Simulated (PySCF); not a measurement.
**C₆H₁₀OS: a tour of settings**

Which settings matter for C₆H₁₀OS (`C=CC[C@@H]1CC[S@@]1=O`), and how do bad ones show?

Computed with PySCF 2.14.0, with density-fitted response routines of our own, on a single molecule in the gas phase. Atoms count from 0, in the outputs and in this text.

### Step 1. The molecule as given

18 atoms, charge 0, multiplicity 1; geometry from: GFN2-xTB.

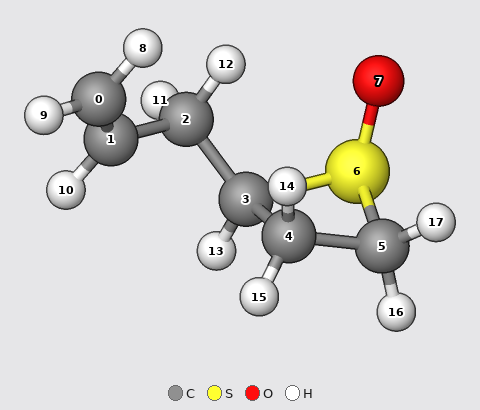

The starting geometry (carbon grey, sulfur yellow, oxygen red, hydrogen white), atoms numbered.

### Step 2. NMR shieldings: BLYP/cc-pVDZ

What the job is given:

```
{"job": {"kind": "nmr", "xc": "BLYP", "basis": "cc-pVDZ", "pop": false}, "charge": 0, "multiplicity": 1}
C      2.523543    -0.341511    -0.993106
C      1.976486     0.252017     0.050432
C      0.725982     1.072894    -0.005230
C     -0.382852     0.434208     0.806117
C     -0.808016    -0.979129     0.407419
C     -2.312328    -0.736015     0.448555
S     -2.090581     1.117297     0.399556
O     -2.068641     1.529860    -1.001183
H      2.100066    -0.254651    -1.980415
H      3.422116    -0.928868    -0.910614
H      2.419301     0.151411     1.033313
H      0.925078     2.074274     0.387507
H      0.382364     1.174943    -1.037846
H     -0.231286     0.540291     1.880103
H     -0.473045    -1.204729    -0.604737
H     -0.450686    -1.768876     1.069911
H     -2.776575    -1.008908     1.392041
H     -2.889685    -1.118190    -0.386803
```

Method: GIAO BLYP/cc-pVDZ NMR shielding, non-relativistic, gas phase.

Launch:

```bash
> OMP_NUM_THREADS=1 python probes_run.py task.json out
```

This one command runs all jobs of the session in turn.

Log:

```text
coarse grid: 15432 points
cycle   1  E = -707.5224715544  dE =  1.210e+00  |g| = 1.116e+00  |ddm| = 8.603e+00
cycle   2  E = -704.4016934344  dE =  3.121e+00  |g| = 3.485e+00  |ddm| = 7.069e+00
cycle   3  E = -707.6293376109  dE = -3.228e+00  |g| = 7.642e-01  |ddm| = 6.130e+00
cycle   4  E = -707.7711929356  dE = -1.419e-01  |g| = 3.241e-01  |ddm| = 1.798e+00
cycle   5  E = -707.7943227719  dE = -2.313e-02  |g| = 1.265e-01  |ddm| = 6.568e-01
cycle   6  E = -707.7978760493  dE = -3.553e-03  |g| = 5.403e-02  |ddm| = 2.570e-01
cycle   7  E = -707.7985510686  dE = -6.750e-04  |g| = 2.270e-02  |ddm| = 8.716e-02
cycle   8  E = -707.7986757310  dE = -1.247e-04  |g| = 7.743e-03  |ddm| = 3.385e-02
cycle   9  E = -707.7986876910  dE = -1.196e-05  |g| = 2.231e-03  |ddm| = 1.107e-02
cycle  10  E = -707.7986884851  dE = -7.941e-07  |g| = 1.204e-03  |ddm| = 4.951e-03
final grid: 143928 points
cycle  11  E = -707.8272927913  dE = -3.544e-05  |g| = 1.114e-02  |ddm| = 8.033e-02
cycle  12  E = -707.8271915622  dE =  1.012e-04  |g| = 2.238e-02  |ddm| = 5.604e-02
cycle  13  E = -707.8273144678  dE = -1.229e-04  |g| = 7.251e-03  |ddm| = 4.140e-02
cycle  14  E = -707.8273259550  dE = -1.149e-05  |g| = 8.847e-04  |ddm| = 1.029e-02
cycle  15  E = -707.8273261572  dE = -2.022e-07  |g| = 2.462e-04  |ddm| = 1.923e-03
cycle  16  E = -707.8273261705  dE = -1.333e-08  |g| = 7.940e-05  |ddm| = 4.999e-04
cycle  17  E = -707.8273261719  dE = -1.408e-09  |g| = 3.761e-05  |ddm| = 1.620e-04
cycle  18  E = -707.8273261723  dE = -3.813e-10  |g| = 7.585e-06  |ddm| = 6.112e-05
converged SCF energy = -707.8273261723

GIAO shielding tensors (ppm)
atom      isotropic    diamagn.    paramagn.     s11        s22        s33       span
  0 C       79.138     254.596    -175.458    -17.619     92.776    162.256    179.875
  1 C       61.568     251.780    -190.212    -40.656     61.792    163.569    204.226
  2 C      154.905     249.706     -94.800    138.349    159.173    167.194     28.846
  3 C      135.264     249.797    -114.534    102.792    140.646    162.353     59.560
  4 C      161.055     247.848     -86.793    140.573    155.579    187.012     46.439
  5 C      144.660     253.429    -108.769    103.549    148.421    182.010     78.460
  6 S      180.642    1055.859    -875.217     19.818    173.987    348.121    328.302
  7 O      239.523     400.268    -160.745    -53.809    274.063    498.314    552.124
  8 H       26.355      34.694      -8.339     22.983     25.910     30.171      7.187
  9 H       26.635      28.727      -2.092     23.866     25.886     30.151      6.285
 10 H       25.951      31.547      -5.597     23.705     25.436     28.711      5.005
 11 H       29.665      29.530       0.135     25.995     27.852     35.149      9.154
 12 H       29.161      35.486      -6.325     25.797     30.125     31.560      5.763
 13 H       29.140      33.660      -4.520     26.718     29.585     31.117      4.399
 14 H       28.557      35.722      -7.165     25.267     29.236     31.168      5.901
 15 H       29.179      32.414      -3.235     25.323     28.434     33.779      8.456
 16 H       29.059      30.448      -1.389     26.491     28.428     32.259      5.768
 17 H       29.880      30.907      -1.027     26.822     28.251     34.567      7.745
```

Wall time 62 s (1 thread of Arm Neoverse N1, shared host); peak memory 0.67 GiB.

The references, computed at this level on geometries of the same kind, shield at (ppm): 1H TMS 31.77, 13C TMS 192.0, 17O H2O 342.4. Their shielding less the atom's gives the shift. The references are single molecules in the gas phase, so shifts against H2O, NH3, PH3, H3PO4 or CFCl3 are not on the usual liquid scales and can be off by tens of ppm.

| atoms | environment | σ (ppm) | δ (ppm) |
| --- | --- | --- | --- |
| C1 | alkene CH | 61.6 | 130.4 |
| C0 | terminal =CH2 carbon | 79.1 | 112.9 |
| C3 | sp3 CH bonded to S | 135.3 | 56.7 |
| C5 | sp3 CH2 bonded to S | 144.7 | 47.3 |
| C2 | allylic sp3 CH2 | 154.9 | 37.1 |
| C4 | sp3 CH2 in a ring | 161.1 | 30.9 |
| H10 | hydrogen on an alkene CH | 25.95 | 5.82 |
| H8 | hydrogen on a terminal =CH2 carbon | 26.35 | 5.42 |
| H9 | hydrogen on a terminal =CH2 carbon | 26.63 | 5.14 |
| H14 | hydrogen on an sp3 CH2 in a ring | 28.56 | 3.22 |
| H16 | hydrogen on an sp3 CH2 bonded to S | 29.06 | 2.71 |
| H13 | hydrogen on an sp3 CH bonded to S | 29.14 | 2.63 |
| H12 | hydrogen on an allylic sp3 CH2 | 29.16 | 2.61 |
| H15 | hydrogen on an sp3 CH2 in a ring | 29.18 | 2.59 |
| H11 | hydrogen on an allylic sp3 CH2 | 29.67 | 2.11 |
| H17 | hydrogen on an sp3 CH2 bonded to S | 29.88 | 1.89 |
| S6 | sulfoxide sulfur | 181 | – |
| O7 | S=O oxygen | 239.5 | 102.9 |

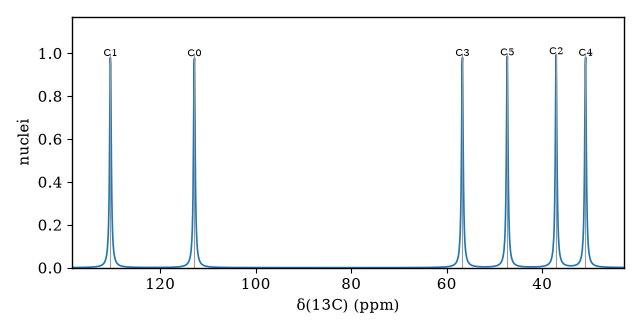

13C lines at the computed shifts, without couplings. Lines are broadened to a width of 0.40 ppm (Lorentzian).

Ring of atoms C3, C4, C5, S6: NICS(0) 5.1, NICS(1) 1.3, NICS(1)zz 7.6 ppm (means of both faces; NICS(1) differs between them: 2.8 and -0.3). The ring holds saturated atoms, so no π current runs round it: these values come from its σ bonds, any local π bonds and neighbouring rings, and say nothing of aromaticity.

### Step 3. Excited states and response: WP04/def2-SVPD

The job, as its differences from that of step 2:

```diff
@@ -1,2 +1,2 @@
-{"job": {"kind": "nmr", "xc": "BLYP", "basis": "cc-pVDZ", "pop": false}, "charge": 0, "multiplicity": 1}
+{"job": {"kind": "uv", "xc": "WP04", "basis": "def2-SVPD", "nstates": 6, "ntriplets": 5, "tda": false, "scf": {"conv": 1e-07}, "grid": 4}, "charge": 0, "multiplicity": 1}
 C      2.523543    -0.341511    -0.993106
```

With the program's defaults for keys left out, this is: TDDFT WP04/def2-SVPD, vertical, gas phase, core orbitals frozen in the response.

Log:

```text
final grid: 385680 points
cycle   1  E = -718.6646949054  dE =  1.159e+00  |g| = 1.182e+00  |ddm| = 8.658e+00
cycle   2  E = -716.2157052035  dE =  2.449e+00  |g| = 3.287e+00  |ddm| = 6.690e+00
cycle   3  E = -718.8798183557  dE = -2.664e+00  |g| = 5.601e-01  |ddm| = 5.962e+00
cycle   4  E = -718.9472420988  dE = -6.742e-02  |g| = 2.870e-01  |ddm| = 1.478e+00
cycle   5  E = -718.9671012075  dE = -1.986e-02  |g| = 8.381e-02  |ddm| = 6.440e-01
cycle   6  E = -718.9687802675  dE = -1.679e-03  |g| = 2.849e-02  |ddm| = 1.839e-01
cycle   7  E = -718.9689674718  dE = -1.872e-04  |g| = 1.131e-02  |ddm| = 5.554e-02
cycle   8  E = -718.9690004602  dE = -3.299e-05  |g| = 2.798e-03  |ddm| = 1.998e-02
cycle   9  E = -718.9690021780  dE = -1.718e-06  |g| = 6.567e-04  |ddm| = 6.330e-03
cycle  10  E = -718.9690022600  dE = -8.200e-08  |g| = 3.505e-04  |ddm| = 2.567e-03
cycle  11  E = -718.9690022892  dE = -2.922e-08  |g| = 1.083e-04  |ddm| = 9.302e-04
converged SCF energy = -718.9690022892

Static polarisability (au): isotropic 89.114, principal 77.918 83.114 106.311

Singlet excitations
state   eV       nm        f      main configurations
  1   4.9479    250.6   0.02992   H->L 0.97
  2   5.5787    222.2   0.00636   H->L+1 0.92
  3   6.0145    206.1   0.01963   H->L+2 0.54, H-1->L 0.30
  4   6.1479    201.7   0.07313   H-1->L 0.47, H->L+2 0.37
  5   6.3938    193.9   0.01099   H-2->L 0.53, H-1->L+1 0.41
  6   6.5066    190.6   0.03620   H->L+3 0.77, H->L+4 0.21

Triplet excitations (Tamm-Dancoff, eV): 4.3034 4.3978 5.1430 5.3135 5.7028
```

Wall time 2.4 min (1 thread of Arm Neoverse N1, shared host); peak memory 1 GiB.

The orbitals next to the gap, with their largest atomic shares:

| orbital | eV | atoms |
| --- | --- | --- |
| HOMO−3 | -10.87 | C2 14 %, C3 14 %, C4 13 % |
| HOMO−2 | -8.95 | O7 28 %, C1 20 %, C0 20 % |
| HOMO−1 | -8.56 | O7 28 %, C0 20 %, C1 17 % |
| HOMO | -7.72 | O7 47 %, S6 29 %, C3 8 % |
| LUMO | -2.26 | S6 25 %, C0 20 %, C1 17 % |
| LUMO+1 | -1.61 | S6 27 %, C1 16 %, C0 15 % |
| LUMO+2 | -0.96 | S6 41 %, O7 11 %, C3 11 % |

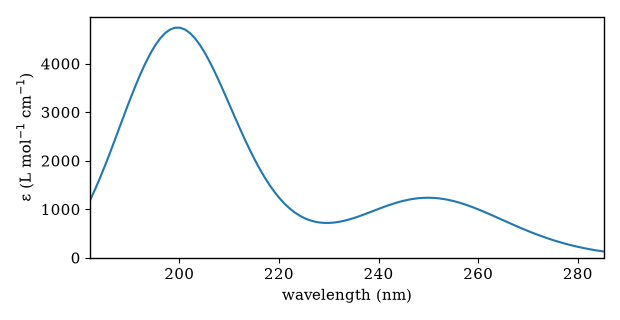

Absorption spectrum: each of the 6 states is a Gaussian band of 0.4 eV half-width at 1/e. Beyond the last state computed it falls off for lack of states.

Further results of this job:

| property | computed |
| --- | --- |
| dipole moment (D) | 3.86 |
| polarisability (Å³) | 13.21 |
| HOMO–LUMO gap (eV) | 5.46 |
| −ε(HOMO) (eV) | 7.72 |

(Continued in part 2 of 2.)
